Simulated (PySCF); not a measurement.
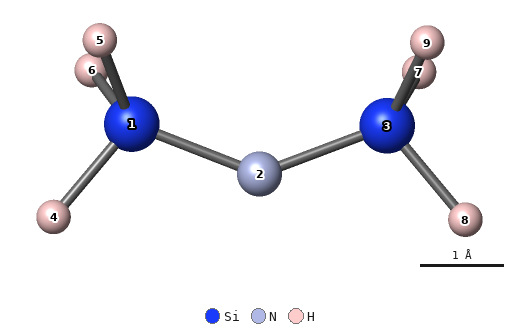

Figure 1. The structure (ball-and-stick view, seen at a tilt; atoms are numbered from 1 in the order of the input). Bond lengths as drawn: H–Si 1.49 to 1.50 Å and N–Si 1.67 Å.

**NMR shielding calculation, with input and output: Si2NH6 (charge −1)**

System: Si2NH6, charge −1, SMILES [SiH3][N-][SiH3].
Method: GIAO PBE0/6-31G NMR shielding, non-relativistic, gas phase (PySCF 2.14.0).

The geometry comes from this level: GFN2-xTB. It belongs to a series of runs on one base structure; here: PBE0/6-31G; damp 0.2. Figures and captions count atoms from 1; the log counts them from 0 in places.

## The input
```
{"job": {"kind": "nmr", "xc": "PBE0", "basis": "6-31G", "pop": false, "scf": {"damp": 0.2}}, "charge": -1, "multiplicity": 1}
Si     1.524753    -0.294977     0.117742
N      0.008911    -0.229929    -0.570010
Si    -1.520767     0.259383    -0.127620
H      2.471165    -0.867816    -0.882557
H      2.170794     0.992406     0.545420
H      1.718876    -1.146625     1.340222
H     -2.185069    -0.434698     1.027900
H     -2.440743     0.024500    -1.278229
H     -1.734359     1.703749     0.229190
```

The first line tells a small driver script what to run in PySCF; the rest is the geometry in Å.

Hardware: 1 CPU thread, shared host.

Command:
```bash
OMP_NUM_THREADS=1 python <driver script> task.json out
```

## Log
```
damping 0.20 in the first 6 cycles
final grid: 67080 points
cycle   1  E = -636.7677426966  dE =  6.829e-02  |g| = 7.233e-01  |ddm| = 2.690e+00
cycle   2  E = -636.5360210038  dE =  2.317e-01  |g| = 1.178e+00  |ddm| = 2.689e+00
cycle   3  E = -636.3122045140  dE =  2.238e-01  |g| = 1.565e+00  |ddm| = 3.146e+00
cycle   4  E = -635.1398863252  dE =  1.172e+00  |g| = 2.299e+00  |ddm| = 5.965e+00
cycle   5  E = -634.7165339123  dE =  4.234e-01  |g| = 2.839e+00  |ddm| = 6.539e+00
cycle   6  E = -627.7780108099  dE =  6.939e+00  |g| = 3.271e+00  |ddm| = 2.603e+01
cycle   7  E = -615.7541490848  dE =  1.202e+01  |g| = 5.452e+00  |ddm| = 2.862e+01
cycle   8  E = -634.7004081082  dE = -1.895e+01  |g| = 2.794e+00  |ddm| = 1.272e+01
cycle   9  E = -636.3558716356  dE = -1.655e+00  |g| = 1.372e+00  |ddm| = 1.549e+00
cycle  10  E = -636.8950263135  dE = -5.392e-01  |g| = 1.787e-01  |ddm| = 2.109e+00
cycle  11  E = -636.9041265371  dE = -9.100e-03  |g| = 6.323e-02  |ddm| = 3.589e-01
cycle  12  E = -636.9051971692  dE = -1.071e-03  |g| = 1.929e-02  |ddm| = 9.061e-02
cycle  13  E = -636.9052832458  dE = -8.608e-05  |g| = 1.480e-03  |ddm| = 1.965e-02
cycle  14  E = -636.9052840314  dE = -7.855e-07  |g| = 3.771e-04  |ddm| = 3.084e-03
cycle  15  E = -636.9052840745  dE = -4.309e-08  |g| = 4.100e-05  |ddm| = 6.316e-04
cycle  16  E = -636.9052840750  dE = -4.898e-10  |g| = 2.883e-06  |ddm| = 6.911e-05
converged SCF energy = -636.9052840750

GIAO shielding tensors (ppm)
atom      isotropic    diamagn.    paramagn.     s11        s22        s33       span
  0 Si     507.685     879.877    -372.191    451.441    455.542    616.074    164.633
  1 N      270.386     326.988     -56.603     96.886    333.751    380.520    283.634
  2 Si     507.606     879.875    -372.269    451.376    455.454    615.989    164.613
  3 H       27.780      29.722      -1.941     23.376     25.310     34.654     11.278
  4 H       27.750      29.289      -1.539     23.653     24.860     34.735     11.082
  5 H       27.749      29.285      -1.536     23.655     24.859     34.733     11.078
  6 H       27.744      29.284      -1.540     23.648     24.857     34.727     11.079
  7 H       27.774      29.717      -1.943     23.372     25.305     34.646     11.274
  8 H       27.741      29.285      -1.544     23.650     24.852     34.721     11.071
```

## Results in brief

| quantity | value |
| --- | --- |
| outcome | converged |
| total energy | −636.905284 hartree |
| HOMO | −0.63 eV |
| LUMO | 5.84 eV |
| isotropic shielding, Si | 507.6 to 507.7 ppm |
| isotropic shielding, N | 270.4 ppm |
| isotropic shielding, H | 27.7 ppm |
| wall time | 2.4 s |
| peak memory | 0.44 GiB |

## Remarks

Settings chosen away from the usual ones: PBE0/6-31G; damp 0.2.

Hardware used: one thread of Arm Neoverse V1. The machine was shared with other jobs.
